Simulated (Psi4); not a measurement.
**UHF/3-21G run of C3HF (SMILES C#C[C]F)**

Aim: the vertical ionisation energy of C3HF at UHF/3-21G, from 2 runs. 

The calculation is run with Psi4 1.11.

### 1 The molecule

The species is C3HF (5 atoms), meant as a triplet with charge 0. SMILES: `C#C[C]F`. Geometry: relaxed at GFN2-xTB.

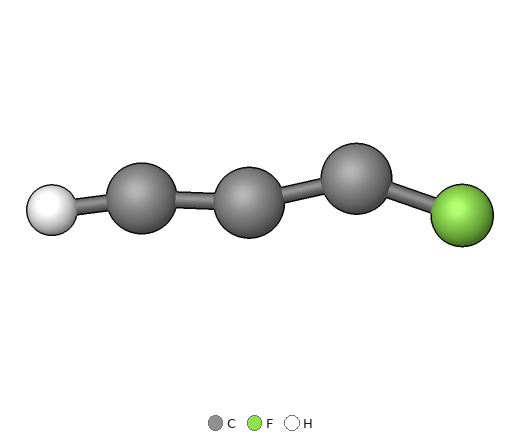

Viewed from a chosen angle; carbon grey, fluorine green, hydrogen white.

### 2 The energy at UHF/3-21G

File c3hf.dat:

```
memory 1600 MB

molecule system {
  0 3
  C      0.726070     1.066410    -0.031300
  C      0.005460     0.038920    -0.012300
  C     -0.498130    -1.109760     0.228360
  F     -1.381130    -2.017410    -0.071200
  H      1.147740     2.021840    -0.113560
  symmetry c1
  no_reorient
  no_com
}

set globals {
  basis 3-21G
  reference uhf
  puream true
  e_convergence 1e-09
  d_convergence 1e-08
  scf_type pk
  maxiter 200
}

e, wfn = energy('scf', return_wfn=True)
print_variables()
```

Launch:

```sh
$ psi4 -i c3hf.dat -o c3hf.out -n 1
```

c3hf.out:

```text
[...]
  Running in c1 symmetry.
[...]
  Nuclear repulsion =   85.122048341258377
[...]
  Multiplicity = 3
[...]
  Nalpha       = 15
  Nbeta        = 13
[...]
    Number of basis functions: 38
[...]
   @UHF iter   1:  -212.16694780046828   -7.81405e-01   9.14688e-03 DIIS/ADIIS
[...]
   @UHF iter  17:  -212.29437200685200   -1.42109e-13   3.95640e-09 DIIS
[...]
   @S^2 Observed:                2.405396557E+00
[...]
    Orbital Energies [Eh]
    ---------------------
    Alpha Occupied:
       1A    -26.230912     2A    -11.301092     3A    -11.224606
       4A    -11.202156     5A     -1.673427     6A     -1.100612
       7A     -1.000832     8A     -0.803375     9A     -0.746951
      10A     -0.744762    11A     -0.723306    12A     -0.516391
      13A     -0.513505    14A     -0.402461    15A     -0.366931
    Alpha Virtual:
      16A      0.185552    17A      0.269483    18A      0.292896
      19A      0.390904    20A      0.645552    21A      0.686004
      22A      0.876600    23A      0.882914    24A      0.903602
      25A      0.958610    26A      0.977696    27A      1.110602
[...]
  @UHF Final Energy:  -212.29437200685200
   => Energetics <=
    Nuclear Repulsion Energy =             85.1220483412583775
    One-Electron Energy =                -458.9621521366600518
    Two-Electron Energy =                 161.5457317885496593
    Total Energy =                       -212.2943720068520008
  UHF NO Occupations:
  HONO-2 :   13  A 1.8862750
  HONO-1 :   14  A 1.0000000
[...]
 Multipole Moments:
 ------------------------------------------------------------------------------------
     Multipole            Electronic (a.u.)      Nuclear  (a.u.)        Total (a.u.)
 ------------------------------------------------------------------------------------
 L = 1.  Multiply by 2.5417464519 to convert [e a0] to [Debye]
 Dipole X            :         19.0376672          -18.6743303            0.3633369
 Dipole Y            :         31.1678639          -30.5406765            0.6271874
 Dipole Z            :         -0.6653554            0.6693410            0.0039855
 Magnitude           :                                                    0.7248405
[...]
```

Run time: 0.9 s. Hardware: 1 thread of AMD EPYC 9R45 (Zen 5), shared host; peak memory 0.18 GiB.

### 3 The doublet cation: energy and gradient at UHF/3-21G

File job.json:

```json
{
  "schema_name": "qcschema_input",
  "schema_version": 1,
  "molecule": {
    "schema_name": "qcschema_molecule",
    "schema_version": 2,
    "symbols": ["C", "C", "C", "F", "H"],
    "geometry": [1.37207345, 2.01522284, -0.05914843, 0.0103179, 0.07354814, -0.02324363, -0.94132927, -2.09714246, 0.43153786, -2.60995744, -3.81235238, -0.1345485, 2.16891426, 3.82072387, -0.2145973],
    "molecular_charge": 1,
    "molecular_multiplicity": 2,
    "fix_symmetry": "c1",
    "fix_com": true,
    "fix_orientation": true
  },
  "driver": "gradient",
  "model": {
    "method": "scf",
    "basis": "3-21G"
  },
  "keywords": {
    "reference": "uhf",
    "puream": true,
    "e_convergence": 1e-09,
    "d_convergence": 1e-08,
    "scf_type": "pk",
    "maxiter": 200,
    "scf_properties": ["WIBERG_LOWDIN_INDICES", "LOWDIN_CHARGES", "QUADRUPOLE"]
  }
}
```

Launch:

```sh
$ psi4 --qcschema job.json -n 1 --memory 1600MB
```

stdout:

```text
[...]
  Running in c1 symmetry.
[...]
  Nuclear repulsion =   85.122048359990117
[...]
  Multiplicity = 2
[...]
  Nalpha       = 14
  Nbeta        = 13
[...]
    Number of basis functions: 38
[...]
   @UHF iter   1:  -211.85523641092647   -4.69693e-01   9.57448e-03 DIIS/ADIIS
[...]
   @UHF iter  26:  -211.96704106626274   -4.54747e-12   5.98823e-09 DIIS
[...]
   @S^2 Observed:                9.608403014E-01
[...]
    Orbital Energies [Eh]
    ---------------------
    Alpha Occupied:
       1A    -26.545720     2A    -11.680560     3A    -11.576856
       4A    -11.497806     5A     -1.966660     6A     -1.398776
       7A     -1.280489     8A     -1.095499     9A     -1.038030
      10A     -1.018539    11A     -0.989242    12A     -0.812162
      13A     -0.732747    14A     -0.703168
    Alpha Virtual:
      15A     -0.286260    16A     -0.094039    17A      0.028127
      18A      0.052641    19A      0.107578    20A      0.364078
      21A      0.434091    22A      0.591427    23A      0.615029
      24A      0.620801    25A      0.685329    26A      0.714076
[...]
  @UHF Final Energy:  -211.96704106626274
   => Energetics <=
    Nuclear Repulsion Energy =             85.1220483599901172
    One-Electron Energy =                -450.4527153984083725
    Two-Electron Energy =                 153.3636259721555177
    Total Energy =                       -211.9670410662627376
  UHF NO Occupations:
  HONO-2 :   12  A 1.9915544
  HONO-1 :   13  A 1.9033008
[...]
 Multipole Moments:
 ------------------------------------------------------------------------------------
     Multipole            Electronic (a.u.)      Nuclear  (a.u.)        Total (a.u.)
 ------------------------------------------------------------------------------------
 L = 1.  Multiply by 2.5417464519 to convert [e a0] to [Debye]
 Dipole X            :         19.0866903          -18.6743302            0.4123601
 Dipole Y            :         30.9666696          -30.5406764            0.4259932
 Dipole Z            :         -0.5651258            0.6693410            0.1042152
 Magnitude           :                                                    0.6019733
 L = 2.  Multiply by 1.3450342976 to convert [e a0^2] to [Debye ang]
 Quadrupole XX       :        -95.1403536           82.6238464          -12.5165072
 Quadrupole XY       :       -122.0254302          126.2768848            4.2514546
[...]
  -Total Gradient:
     Atom            X                  Y                   Z
    ------   -----------------  -----------------  -----------------
       1        0.029722953277     0.026511790188    -0.006155302362
       2       -0.020528617577    -0.025275917814     0.005352572123
       3        0.031171006594     0.044950584062     0.006005156879
       4       -0.029191906697    -0.035152678495    -0.009170114213
       5       -0.011173435597    -0.011033777941     0.003967687573
[...]
```

The result, in JSON:

```text
{
 "driver": "gradient",
 "model": {
  "method": "scf",
  "basis": "3-21G"
 },
 "success": true,
 "return_result": [0.02972295327726643, 0.02651179018817057, -0.006155302362286187, -0.0205286175774137, -0.025275917813943727, 0.005352572123007035, 0.03117100659352459, 0.04495058406177827, 0.00600515687942535, -0.029191906697461523, -0.0351526784952666, -0.00917011421334453, -0.011173435596733228, -0.01103377794100624, 0.003967687573202608],
 "properties": {
  "calcinfo_nbasis": 38,
  "calcinfo_nmo": 38,
  "calcinfo_nalpha": 14,
  "calcinfo_nbeta": 13,
  "calcinfo_natom": 5,
  "nuclear_repulsion_energy": 85.12204835999012,
  "return_energy": -211.96704106626274,
  "return_gradient": [0.02972295327726643, 0.02651179018817057, -0.006155302362286187, -0.0205286175774137, -0.025275917813943727, 0.005352572123007035, 0.03117100659352459, 0.04495058406177827, 0.00600515687942535, -0.029191906697461523, -0.0351526784952666, -0.00917011421334453, -0.011173435596733228, -0.01103377794100624, 0.003967687573202608],
  "scf_one_electron_energy": -450.4527153984084,
  "scf_two_electron_energy": 153.36362597215552,
  "scf_dipole_moment": [0.41236011224692604, 0.42599318943604914, 0.10421520316901633],
  "scf_total_energy": -211.96704106626274,
  "scf_total_gradient": [0.02972295327726643, 0.02651179018817057, -0.006155302362286187, -0.0205286175774137, -0.025275917813943727, 0.005352572123007035, 0.03117100659352459, 0.04495058406177827, 0.00600515687942535, -0.029191906697461523, -0.0351526784952666, -0.00917011421334453, -0.011173435596733228, -0.01103377794100624, 0.003967687573202608],
  "scf_iterations": 26
 }
}
```

Wall time 0.96 s (1 thread of AMD EPYC 9R45 (Zen 5), shared host); peak memory 0.18 GiB.

### 4 Outcome

Level: UHF/3-21G.

| quantity | value |
| --- | --- |
| triplet C3HF: total energy | -212.29437 Eh |
| triplet C3HF: dipole moment | 1.84 D |
| triplet C3HF: HOMO energy (highest over α and β) | -9.98 eV |
| triplet C3HF: LUMO energy (lowest over α and β) | 3.14 eV |
| triplet C3HF: ⟨S²⟩ | 2.405 |
| doublet cation: total energy | -211.96704 Eh |
| doublet cation: HOMO energy (highest over α and β) | -19.13 eV |
| doublet cation: LUMO energy (lowest over α and β) | -7.79 eV |
| doublet cation: ⟨S²⟩ | 0.961 |
| doublet cation: largest force on an atom | 2.830 eV/Å |
| vertical ionisation energy (to the doublet cation) | 8.907 eV |

What this shows: The vertical ionisation energy comes to 8.91 eV (205 kcal/mol). ⟨S²⟩ (triplet C3HF) is 2.41 where a pure triplet has 2.00: the reference is spin-contaminated. ⟨S²⟩ (doublet cation) is 0.96 where a pure doublet has 0.75: the reference is spin-contaminated.
